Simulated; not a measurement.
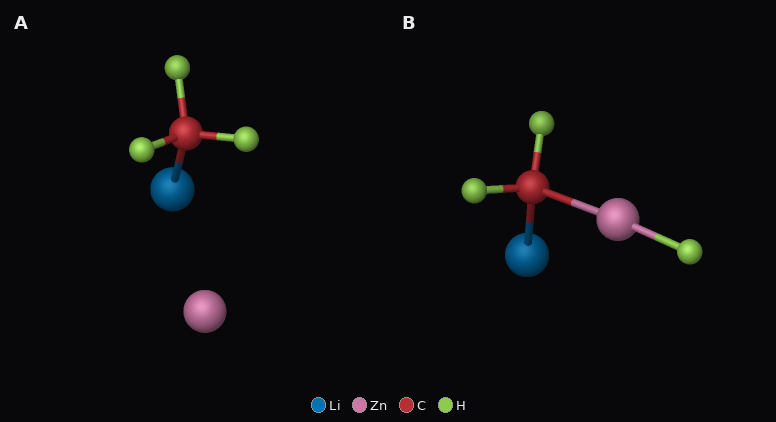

2 stationary structures of one formula. Geometries: PBE0-D4/def2-TZVP. Electronic energies: RHF-CCSD(T) (frozen core) with 3s3p of Cu, Zn/def2-TZVPP, without zero-point energy. No frequency run is at hand to confirm each as a minimum.

Question: Rank them by energy, lowest first.

Answer: A is lowest (Cs); B lies 0.379 eV above it (Cs).

Timing: of two timed runs behind this (inputs of 6 atoms), the shorter took 19 s of wall time and the longer 20 s, on 2 threads of AMD EPYC 7R43. The hosts were shared, so the times are rough. The program was a development build.
